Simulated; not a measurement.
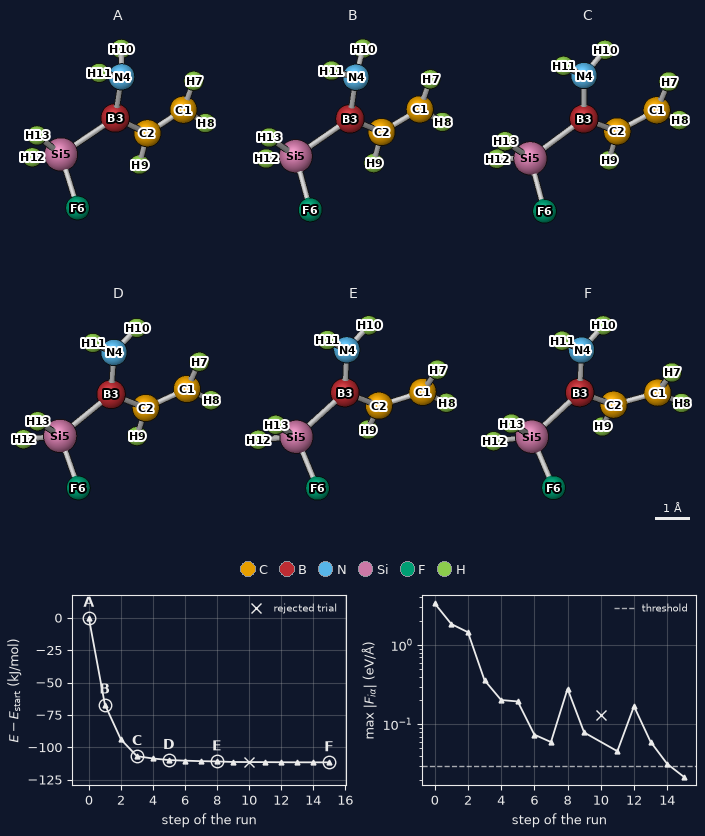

Frames of a relaxation of C2H7BFNSi (coarse preliminary run), marked on the history of the run. Style: ball-and-stick. Shown at a tilt.

The start comes from a force field.

Theory: RKS PBE-D4/def2-SVP. Set-up: force threshold 0.03 eV/Å; at most 200 steps.

> Describe the path.

The largest move after the best rigid fit is that of H9, 0.68 Å. By element the largest moves are H 0.68 Å, N 0.49 Å, C 0.26 Å, B 0.23 Å, F 0.22 Å, Si 0.17 Å. Near-neighbour distances that change, for instance: B3–N4 1.505 → 1.403 Å, Si5–H13 1.415 → 1.513 Å, Si5–F6 1.714 → 1.653 Å, Si5–H12 1.452 → 1.512 Å. Among the angles between lasting bonds that change: B3–N4–H10 107.1° → 122.3°, B3–N4–H11 115.3° → 124.3°, C2–C1–H8 115.3° → 122.7°. Among other motions, groups turn about C2–B3 by about 35°. Over 14 accepted moves (15 points after the start) the energy falls by 111.6 kJ/mol. Largest force component: 3.4 eV/Å at the start, 0.022 eV/Å at the end. The line search rejected the trial step at point 10 of the run, counted from 0. The run took 28 s on 4 threads of Arm Neoverse V1, on a shared host. From step 0 to 1: H10 moves most (0.19 Å), energy −66.9 kJ/mol. From step 1 to 3: N4 moves most (0.30 Å), energy −39.9 kJ/mol. From step 3 to 5: B and H atoms move most (0.14 Å), energy −3.00 kJ/mol. From step 5 to 8: H7 moves most (0.32 Å), energy −1.06 kJ/mol. From step 8 to 15: H9 moves most (0.12 Å), energy −0.70 kJ/mol.

```json
{"step": "0", "E − E(0), kJ/mol": "0.00", "largest force component, eV/Å": "3.3570", "note": ""}
{"step": "1", "E − E(0), kJ/mol": "-66.95", "largest force component, eV/Å": "1.8444", "note": ""}
{"step": "2", "E − E(0), kJ/mol": "-93.86", "largest force component, eV/Å": "1.4532", "note": ""}
{"step": "3", "E − E(0), kJ/mol": "-106.81", "largest force component, eV/Å": "0.3601", "note": ""}
{"step": "4", "E − E(0), kJ/mol": "-108.59", "largest force component, eV/Å": "0.2026", "note": ""}
{"step": "5", "E − E(0), kJ/mol": "-109.81", "largest force component, eV/Å": "0.1942", "note": ""}
{"step": "6", "E − E(0), kJ/mol": "-110.27", "largest force component, eV/Å": "0.0741", "note": ""}
{"step": "7", "E − E(0), kJ/mol": "-110.65", "largest force component, eV/Å": "0.0597", "note": ""}
{"step": "8", "E − E(0), kJ/mol": "-110.88", "largest force component, eV/Å": "0.2808", "note": ""}
{"step": "9", "E − E(0), kJ/mol": "-111.29", "largest force component, eV/Å": "0.0789", "note": ""}
{"step": "10", "E − E(0), kJ/mol": "-111.22", "largest force component, eV/Å": "0.1329", "note": "rejected"}
{"step": "11", "E − E(0), kJ/mol": "-111.41", "largest force component, eV/Å": "0.0457", "note": ""}
{"step": "12", "E − E(0), kJ/mol": "-111.49", "largest force component, eV/Å": "0.1692", "note": ""}
{"step": "13", "E − E(0), kJ/mol": "-111.54", "largest force component, eV/Å": "0.0602", "note": ""}
{"step": "14", "E − E(0), kJ/mol": "-111.56", "largest force component, eV/Å": "0.0317", "note": ""}
{"step": "15", "E − E(0), kJ/mol": "-111.57", "largest force component, eV/Å": "0.0217", "note": ""}
```
